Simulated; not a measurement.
# Simulated STM of ZrSi2N4, 3 layers, AA', part 3 of 4

What would an STM show on ZrSi2N4, 3 layers, AA' at several biases?

Plane-wave DFT, LDA, built-in PAW (the session's first sound run).

So far. Step 2 (Relaxation): The lattice constant a goes from 2.920 to 3.012 Å.

### Step 3. Band densities for the images (continued)

Level of this step: plane-wave DFT, LDA, built-in PAW; Tersoff-Hamann images.

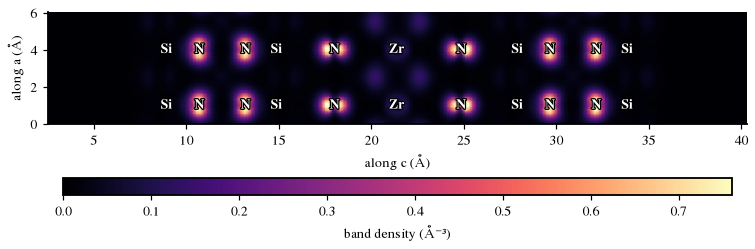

Band density in the ca plane at fractional y = 0.667, with atoms of Si and N and Zr within 0.2 Å of it. The far vacuum is left out of the map.

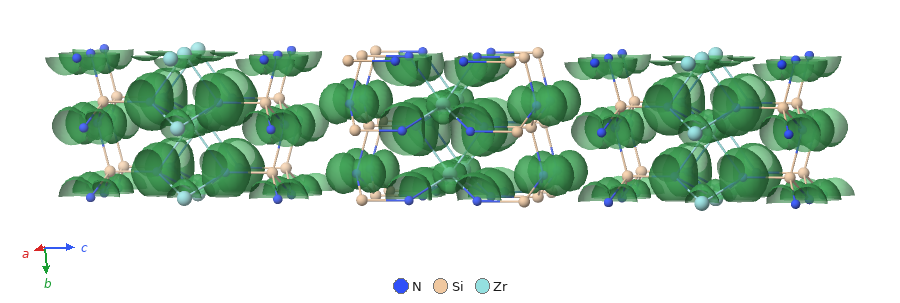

Surface of band density = 0.072 Å⁻³, which holds about 70 % of the integral of its size. 2×2×1 cells are drawn. Bonds to atoms that aren't drawn are left out.

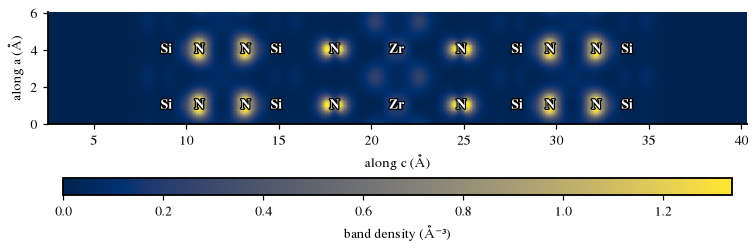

Band density in the ca plane at fractional y = 0.667, with atoms of Si and N and Zr within 0.2 Å of it. The far vacuum is left out of the map.

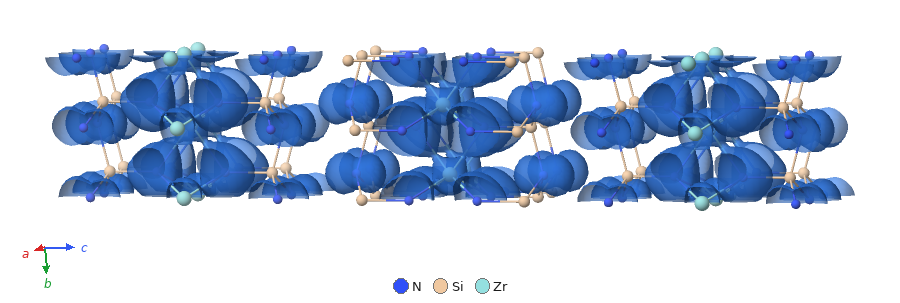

Surface of band density = 0.12 Å⁻³, which holds about 70 % of the integral of its size. 2×2×1 cells are drawn. Bonds to atoms that aren't drawn are left out.

Over the biases and setpoints the corrugation runs from 0.035 to 0.83 Å.

### Step 4. Another functional: hamiltonian.xc = "r2scan"

This step: plane-wave DFT, r2SCAN, built-in PAW; Tersoff-Hamann images, but for the change named below.

The geometry is kept and the functional is r2SCAN; other changes against the main runs: but for the change named below files and cutoff 420 → 500.

Contents of input.yaml:

```yaml
crystal:
  lattice:
    - [3.0122095481, 0.0, 0.0]
    - [-1.506104774, 2.6086499901, 0.0]
    - [0.0, 0.0, 42.8325957776]
  atoms:
    - { symbol: "N", position: [0.0, 0.0, 0.1984469969] }
    - { symbol: Si, position: [0.3333333333, 0.6666666667, 0.2091916027] }
    - { symbol: "N", position: [0.3333333333, 0.6666666667, 0.249453597] }
    - { symbol: Zr, position: [0.0, 0.0, 0.2786135673] }
    - { symbol: "N", position: [0.3333333333, 0.6666666667, 0.3077851948] }
    - { symbol: Si, position: [0.3333333333, 0.6666666667, 0.3480239346] }
    - { symbol: "N", position: [0.0, 0.0, 0.3585754318] }
    - { symbol: "N", position: [0.3333333333, 0.6666666667, 0.4200366651] }
    - { symbol: Si, position: [0.0, 0.0, 0.430588143] }
    - { symbol: "N", position: [0.0, 0.0, 0.4708288597] }
    - { symbol: Zr, position: [0.3333333333, 0.6666666667, 0.5] }
    - { symbol: "N", position: [0.0, 0.0, 0.5291711403] }
    - { symbol: Si, position: [0.0, 0.0, 0.569411857] }
    - { symbol: "N", position: [0.3333333333, 0.6666666667, 0.5799633349] }
    - { symbol: "N", position: [0.0, 0.0, 0.6414245682] }
    - { symbol: Si, position: [0.3333333333, 0.6666666667, 0.6519760654] }
    - { symbol: "N", position: [0.3333333333, 0.6666666667, 0.6922148052] }
    - { symbol: Zr, position: [0.0, 0.0, 0.7213864327] }
    - { symbol: "N", position: [0.3333333333, 0.6666666667, 0.750546403] }
    - { symbol: Si, position: [0.3333333333, 0.6666666667, 0.7908083973] }
    - { symbol: "N", position: [0.0, 0.0, 0.8015530031] }
kpoints:
  mp_grid: { grid: [24, 24, 1] }
hamiltonian:
  xc: r2scan
scf:
  occupations: { method: fermi_dirac, width: 0.05 }
  convergence: { dr2_threshold: 1.0e-09 }
  n_extra_bands: 31
efield:
  axis: 3
  dipole_correction: true
  ramp_position: 0.97
  ramp_width: 0.06
output:
  band_densities: [{ e_range: [-2.0, 0] }, { e_range: [0, 2.0] }]
  write_potential: true
  write_density: true
  volumetric_format: npy
```

The run is started by

```console
$ dft run input.yaml --threads 4 --pin off --max-ram 12288MiB --backend cpu --events-out ev --progress --plain --runs-dir out
```

Numbers of over 12 decimals in the logs are rounded to 6 here.

What it wrote:

```text
[...]
Crystal: 21 atoms, lattice volume = 336.570 Å³
Basis set: ecut = 500 eV, 8677 PW (Γ), exchange–correlation on 96×96×1280 points (64 copies of the dense FFT grid, shifted against one another)
Bands: 91, of which v1, the nominal top of the filled ones, is band 60 counted from 1 (59 counted from 0)
Symmetry: 6 space group operations
k-points: 61 of 576 (time reversal used)
[...]
SCF iter   1: F=—  HF=-21060.961927 eV  |F-HF|=—  |Δ(HF+E_count)|=         —  Δρ=1.32e-2  dr2=1.06e0  dr2_τ=2.17e0  ethr=1.77e-3  p=0.000 e·Å  D=2.74e-14 V/Å  ΔV_dip=-0.00 eV  dr2_dipole=1.19e-10  V_vac-E_F(+/−)=4.87/4.87 eV  ⟨swp⟩=8.1  Hψ=29512  notcnv=0  defer=1036
[...]
SCF iter  14: F=-21061.418201 eV  HF=-21061.418201 eV  |F-HF|=5.97e-10  |Δ(HF+E_count)|=  2.87e-10  Δρ=1.75e-7  dr2=4.73e-10  dr2_τ=1.03e-11  ethr=1.00e-12  p=-0.000 e·Å  D=-1.16e-6 V/Å  ΔV_dip=0.00 eV  dr2_dipole=1.11e-10  V_vac-E_F(+/−)=5.61/5.61 eV  ⟨swp⟩=4.2  Hψ=14174  notcnv=0
SCF 1 converged in 14 iterations: F = -21061.418201 eV  dr2 = 4.73e-10
[...]
SCF converged after 14 iterations
an eigenvalue changed by more than its tolerance at an iteration that met the thresholds in force, so the SCF went on 2 times, its first undamped step at iteration 13: the last check found none over its tolerance
Free energy (F): -21061.418201 eV
[...]
Internal energy: -21061.418201 eV  (E = F + TS)
E sigma→0 (E₀):  -21061.418201 eV
Entropy (-TS):   -0.000000 eV (-0.000 meV/atom)
Fermi energy:    5.736659 eV
Dipole field:    D = 0.000010 V/Å  (p = 0.000018 e·Å, saw-weighted, corrected)
Work function:   Φ+ = 5.6126 eV   Φ− = 5.6130 eV
[...]
--- Band table (eV; the first three rows and the last of 61) ---
  k-point 0: bands = [... 56 lower, 3.7687, 3.7687, 4.1656, 4.5402, 7.5865, 7.6264, 7.6737, 9.7253, ... 27 higher]
  k-point 1: bands = [... 56 lower, 3.7574, 3.8263, 4.1840, 4.5373, 7.6013, 7.6348, 7.6725, 9.7732, ... 27 higher]
  k-point 2: bands = [... 56 lower, 3.7389, 3.9040, 4.2087, 4.5175, 7.5902, 7.6076, 7.6221, 9.6253, ... 27 higher]
  k-point 60: bands = [... 56 lower, 4.1125, 4.8956, 4.9470, 4.9493, 7.1685, 7.1762, 7.1808, 10.1257, ... 27 higher]
--- Band densities, each state counted as filled ---
  window                                       electrons  max residual (eV)  cut levels
  e_range: [-2, 0]                             10.017361             2.1e-6           0
  e_range: [0, 2]                               6.000000             3.7e-4           0
```

It took 2.8 min on 4 threads of Arm Neoverse V2, shared host; peak memory 3.4 GiB; 11 min of CPU time.

Numbers from this step:

```
dipole along the normal : 1.82e-5 e·Å
decay constant at -2 V  : 1.584 Å⁻¹
decay constant at +2 V  : 1.204 Å⁻¹
```

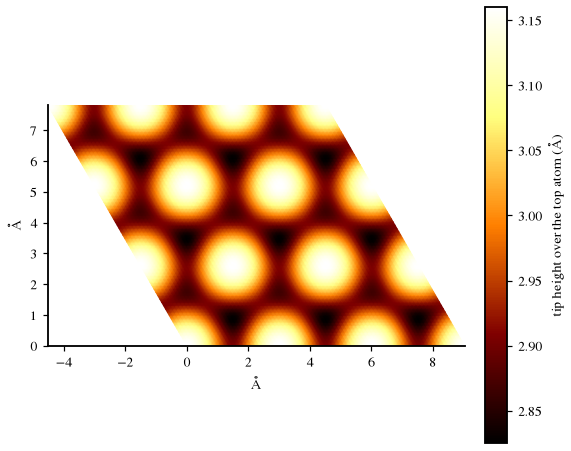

Tip height over the top atom over a1 and a2. Constant current at the density 3.801e-05 e/Å^3, sample bias -2 V. The cell is repeated, with its origin at the lower left corner.

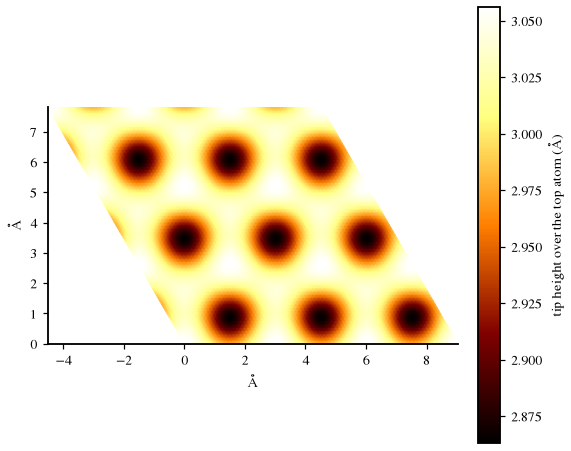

Tip height over the top atom over a1 and a2. Constant current at the density 1.103e-05 e/Å^3, sample bias +2 V. The cell is repeated, with its origin at the lower left corner.

The gap is 1.65 eV.

### Step 5. Another functional: hamiltonian.xc = "pbe"

This step: plane-wave DFT, PBE, built-in PAW; Tersoff-Hamann images, but for the change named below.

The geometry is kept and the functional is PBE; other changes against the main runs: but for the change named below files.

Edit input.yaml of step 4 so:

```diff
@@ -30,3 +30,3 @@
 hamiltonian:
-  xc: r2scan
+  xc: pbe
 scf:
```

What it wrote:

```text
[...]
Crystal: 21 atoms, lattice volume = 336.570 Å³
Basis set: ecut = 420 eV, 6347 PW (Γ)
Bands: 91, of which v1, the nominal top of the filled ones, is band 60 counted from 1 (59 counted from 0)
Symmetry: 6 space group operations
k-points: 61 of 576 (time reversal used)
[...]
SCF iter   1: F=—  HF=-20994.154452 eV  |F-HF|=—  |Δ(HF+E_count)|=         —  Δρ=7.18e-3  dr2=3.39e-1  ethr=1.77e-3  p=-0.000 e·Å  D=-4.11e-14 V/Å  ΔV_dip=0.00 eV  dr2_dipole=9.21e-7  V_vac-E_F(+/−)=4.85/4.85 eV  ⟨swp⟩=7.4  Hψ=26988  notcnv=0  defer=1091
[...]
SCF iter  12: F=-20994.097163 eV  HF=-20994.097163 eV  |F-HF|=1.27e-10  |Δ(HF+E_count)|=  8.22e-10  Δρ=3.10e-7  dr2=4.79e-10  ethr=1.00e-12  p=0.000 e·Å  D=1.55e-8 V/Å  ΔV_dip=-0.00 eV  dr2_dipole=1.98e-13  V_vac-E_F(+/−)=5.50/5.50 eV  ⟨swp⟩=17.9  Hψ=29565  notcnv=0
SCF 1 converged in 12 iterations: F = -20994.097163 eV  dr2 = 4.79e-10
[...]
SCF converged after 12 iterations
Free energy (F): -20994.097163 eV
[...]
Internal energy: -20994.097162 eV  (E = F + TS)
E sigma→0 (E₀):  -20994.097162 eV
Entropy (-TS):   -0.000001 eV (-0.000 meV/atom)
Fermi energy:    5.791686 eV
Dipole field:    D = 0.000000 V/Å  (p = 0.000001 e·Å, saw-weighted, corrected)
Work function:   Φ+ = 5.4975 eV   Φ− = 5.4974 eV
[...]
--- Band table (eV; the first three rows and the last of 61) ---
  k-point 0: bands = [... 56 lower, 4.0753, 4.0753, 4.3923, 4.7615, 7.3768, 7.4182, 7.4676, 9.3061, ... 27 higher]
  k-point 1: bands = [... 56 lower, 4.0615, 4.1181, 4.4148, 4.7607, 7.4001, 7.4356, 7.4757, 9.3796, ... 27 higher]
  k-point 2: bands = [... 56 lower, 4.0402, 4.1829, 4.4461, 4.7454, 7.4108, 7.4305, 7.4469, 9.3198, ... 27 higher]
  k-point 60: bands = [... 56 lower, 4.3563, 5.1226, 5.1784, 5.1810, 7.0719, 7.0812, 7.0863, 9.9269, ... 27 higher]
--- Band densities, each state counted as filled ---
  window                                       electrons  max residual (eV)  cut levels
  e_range: [-2, 0]                             12.583333             3.4e-6           0
  e_range: [0, 2]                               6.000000             4.9e-4           0
```

The job ended after 84 s (4 threads; peak memory 2.3 GiB; 5.5 min of CPU time).

Numbers from this step:

* dipole along the normal: 8.88e-7 e·Å
* decay constant at -2 V: 1.538 Å⁻¹
* decay constant at +2 V: 1.186 Å⁻¹

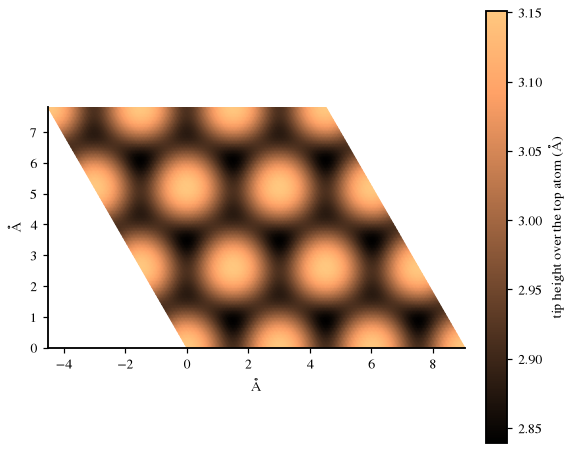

Tip height over the top atom over a1 and a2. Constant current at the density 5.900e-05 e/Å^3, sample bias -2 V. The cell is repeated, with its origin at the lower left corner.

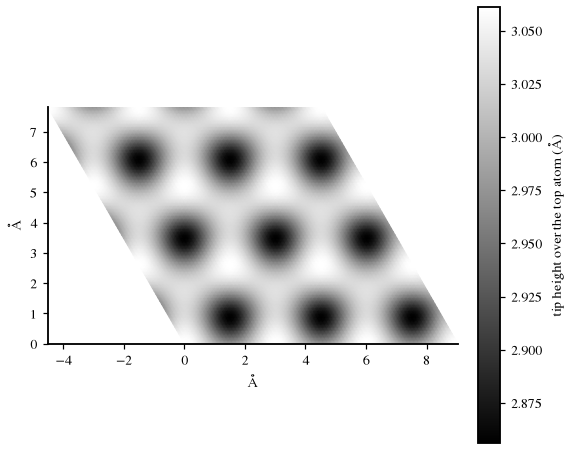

Tip height over the top atom over a1 and a2. Constant current at the density 1.417e-05 e/Å^3, sample bias +2 V. The cell is repeated, with its origin at the lower left corner.

The gap is 1.30 eV.

### Step 6. Varying the input

This step: plane-wave DFT, LDA, built-in PAW; Tersoff-Hamann images.

A run with a changed input: it repeats the earlier run that gave the images with kpoints.mp_grid.grid from [24, 24, 1] to [6, 6, 1]; its output block differs too.

Edit input.yaml of step 5 so:

```diff
@@ -28,5 +28,5 @@
 kpoints:
-  mp_grid: { grid: [24, 24, 1] }
+  mp_grid: { grid: [6, 6, 1] }
 hamiltonian:
-  xc: pbe
+  xc: lda
 scf:
```

What it wrote:

```text
[...]
Crystal: 21 atoms, lattice volume = 336.570 Å³
Basis set: ecut = 420 eV, 6347 PW (Γ)
Bands: 91, of which v1, the nominal top of the filled ones, is band 60 counted from 1 (59 counted from 0)
Symmetry: 6 space group operations
k-points: 7 of 36 (time reversal used)
[...]
SCF iter   1: F=—  HF=-20394.877244 eV  |F-HF|=—  |Δ(HF+E_count)|=         —  Δρ=8.05e-3  dr2=2.92e-1  ethr=1.77e-3  p=-0.000 e·Å  D=-4.11e-14 V/Å  ΔV_dip=0.00 eV  dr2_dipole=1.05e-7  V_vac-E_F(+/−)=5.12/5.12 eV  ⟨swp⟩=7.9  Hψ=3289  notcnv=0  defer=99
[...]
SCF iter  13: F=-20394.795847 eV  HF=-20394.795847 eV  |F-HF|=5.31e-10  |Δ(HF+E_count)|=  1.20e-10  Δρ=3.21e-7  dr2=8.23e-10  ethr=1.00e-12  p=0.000 e·Å  D=1.15e-7 V/Å  ΔV_dip=-0.00 eV  dr2_dipole=8.57e-13  V_vac-E_F(+/−)=5.85/5.85 eV  ⟨swp⟩=17.4  Hψ=3301  notcnv=0
SCF 1 converged in 13 iterations: F = -20394.795847 eV  dr2 = 8.23e-10
[...]
SCF converged after 13 iterations
Free energy (F): -20394.795847 eV
[...]
Internal energy: -20394.795843 eV  (E = F + TS)
E sigma→0 (E₀):  -20394.795845 eV
Entropy (-TS):   -0.000004 eV (-0.000 meV/atom)
Fermi energy:    5.450610 eV
Dipole field:    D = -0.000001 V/Å  (p = -0.000002 e·Å, saw-weighted, corrected)
Work function:   Φ+ = 5.8500 eV   Φ− = 5.8500 eV
[...]
--- Band table (eV; the first three rows and the last of 7) ---
  k-point 0: bands = [... 56 lower, 3.7755, 3.7755, 4.0925, 4.4607, 6.9940, 7.0323, 7.0761, 8.9860, ... 27 higher]
  k-point 1: bands = [... 56 lower, 3.6225, 3.8484, 4.1129, 4.3439, 6.6761, 6.6845, 6.6846, 9.0345, ... 27 higher]
  k-point 2: bands = [... 56 lower, 3.8599, 3.8642, 3.9335, 4.1012, 6.0767, 6.1378, 6.1999, 8.5553, ... 27 higher]
  k-point 6: bands = [... 56 lower, 4.0536, 4.8182, 4.8793, 4.8822, 6.6914, 6.7017, 6.7076, 9.5246, ... 27 higher]
--- Band densities, each state counted as filled ---
  window                                       electrons  max residual (eV)  cut levels
  e_range: [-2, 0]                             13.000000             3.3e-6           0
  e_range: [0, 2]                               6.000000             4.9e-4           0
```

Elapsed: 9.4 s, on 4 threads; peak memory 0.96 GiB; 36 s of CPU time.

| quantity | this run | earlier run | difference |
| --- | --- | --- | --- |
| decay constant at -2 V (Å⁻¹) | 1.563 | 1.570 | -0.0071 |
| corrugation at -2 V, setpoint from 3 Å (Å) | 0.2811 | 0.2980 | -0.017 |
| decay constant at +2 V (Å⁻¹) | 1.236 | 1.259 | -0.023 |
| corrugation at +2 V, setpoint from 3 Å (Å) | 0.2030 | 0.2092 | -0.0062 |

What moves beyond 0.01 in its unit (for the dipole 0.5 % and 5e-5 e·Å, for corrugations under 0.1 Å a tenth of their size): decay constant at +2 V (-0.0232 Å⁻¹) and corrugation at -2 V, setpoint from 3 Å (-0.0169 Å).

The change shows in the results, which are not taken further.

[end of part 3 of 4]

[Logs are printed without paths, hosts, clocks, repeated set-up lines and the standing remarks that a program may print on its own settings, such as how far it seeks lower states.]

[Hosts, paths, dates, database ids (printed as entryN), source tags and the programs' standing remarks are cut or masked in the printed files.]
